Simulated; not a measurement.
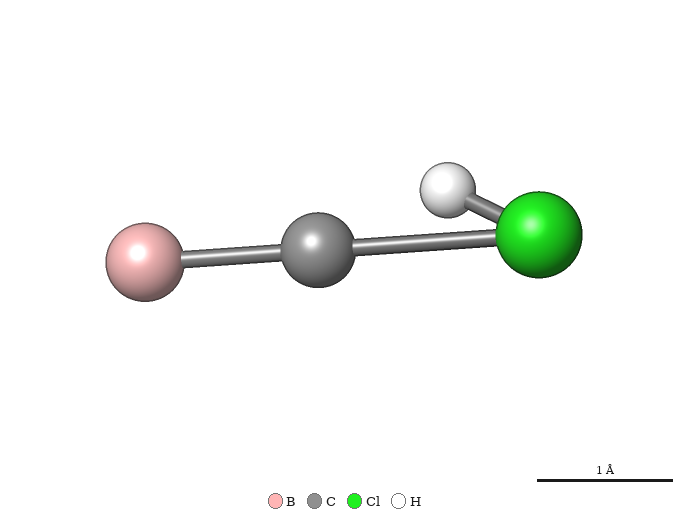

Starting geometry of the run.

The calculation was set up as follows.

```yaml
crystal:
  periodic: [false, false, false]
  atoms:
    - {symbol: B, position_ang: [-0.264231, 0.641461, -0.358693]}
    - {symbol: C, position_ang: [0.180786, -0.438878, 0.245415]}
    - {symbol: Cl, position_ang: [0.748125, -1.816369, 1.015695]}
    - {symbol: H, position_ang: [0.836928, -1.260471, 0.379819]}
basis:
  gaussian: {orbitals: def2-SVPD}
total_charge: -1
hamiltonian: {xc: pbe, dispersion: d4}
relax: {f_tol: 0.03, max_steps: 250}
```

Command:

```sh
dft run in.yaml --threads 2 --pin off --events-out ev --progress --plain --max-ram 4352MiB
```

What the program printed (its end):

```
mean field -14237.03352497 eV, -523.2013318346 hartree, gradient 1.5e-5 eV, S^2 0.000000; 1 other end points of the search recorded, 0 dependent functions left out
the calculation of the forces begins
reference -14237.03356132 eV, -523.2013331705 hartree; 15, 15 occupied and 60, 60 virtual orbitals, 668 factors
Total energy: -14237.12867164 eV, -523.2048284104 hartree
Atom 0 at    -0.385468     0.514506    -0.110062 Å, force     0.005178    -0.009089     0.003662 eV/Å
Atom 1 at     0.437475    -0.652476     0.192294 Å, force    -0.011239     0.015355    -0.003694 eV/Å
Atom 2 at     0.130993    -1.759487     1.591226 Å, force     0.001124    -0.001043    -0.000094 eV/Å
Atom 3 at     1.318608    -0.976801    -0.391222 Å, force     0.004937    -0.005223     0.000125 eV/Å
Dipole moment:     0.506657    -1.169184     0.628036 e Å
```

The calculation behind this (4 atoms in its input) took 12 s of wall time on 2 threads of Arm Neoverse V2. The host was shared, so the time is rough. The program was a development build.
